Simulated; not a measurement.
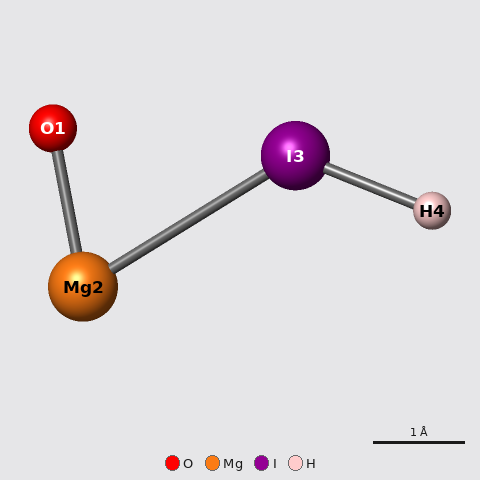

Orthographic view with a scale bar. Computed geometry: PBE-D4/def2-SVP optimisation. No frequency run is at hand to confirm it as a minimum.

Write Cartesian coordinates in Å in the frame of the picture: x to the right, y up, z towards the viewer, origin at the mean of the atomic positions.

```xyz
4
HIMgO
O   -1.80   0.74  -0.58
Mg  -1.47  -1.01  -0.42
I    0.88   0.44   0.26
H    2.39  -0.17   0.74
```

A run of the calculation behind this (4 atoms in its input) needed 25 s of wall time on 2 threads of Intel Xeon Platinum 8259CL. The host was shared with other jobs. The program was a development build.
